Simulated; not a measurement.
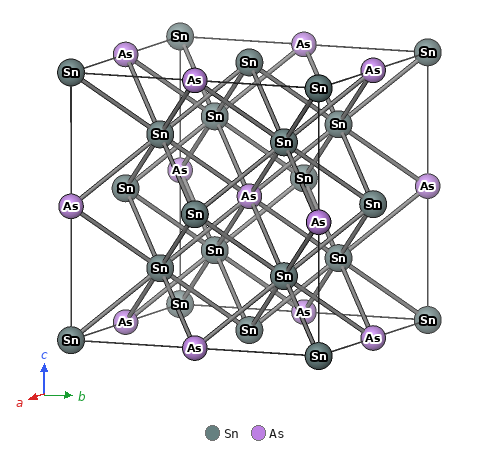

View slightly off an axis, drawn as a ball-and-stick model. Atoms at the boundary of the conventional unit cell (the box) are drawn once for each face, edge or corner they touch. Cell: a = 7.41 Å, b = 7.41 Å, c = 7.41 Å, α = 90.00°, β = 90.00°, γ = 90.00°.

Starting structure: a random cell made by a generator, so it need not be a real form of the compound. Earlier steps of the study, as a rule a relaxation of our own, may have changed the cell and positions, so they can lie some per cent off the listed ones. A calculation with the program used it as input.

What is this?

Formula: Sn₃As. Symmetry: Fm-3m (No. 225), face-centred cubic lattice. Its structure type: D0₃ (BiF₃ or Fe₃Al type). With Z = 4, the cell contains 12 Sn, 4 As. The coordination, counted out to bonding distance, is Sn 8 and As 8.

The calculation used an electronic-structure code, DFT PBE, scalar-relativistic, plane waves, PAW, with a cutoff energy of 420 eV, k-points about 0.12 Å⁻¹ apart, Gaussian smearing of 0.1 eV, no spin polarisation.

Does it come out as a metal, or with a gap?

A metal: bands cross the Fermi level.

What net charge does each kind of atom have (Bader)?

Sn +0.04 to +0.23 e; As -0.50 e.

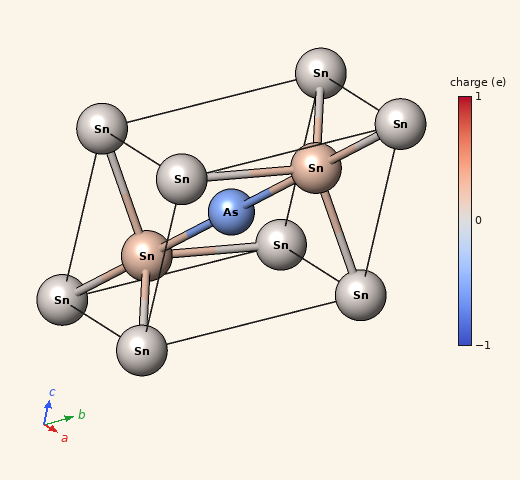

The atoms coloured by those charges. The run's cell of 4 atoms is drawn, so axes and origin can differ from the first picture.

Has the structure come to rest?

Yes. All forces vanish to within 0.01 eV/Å. The pressure is 0.0 GPa, close to zero.

A run of the PBE single point behind this (4 atoms in its input) needed 71 s of wall time on one thread of Arm Neoverse V1, with a peak memory of 0.56 GiB. Launch command: `dft run input.yaml --threads 1 --pin off --max-ram 2560MiB --backend cpu --events-out ev --progress --plain --runs-dir out`. The host was shared with other jobs. The program was a development build.
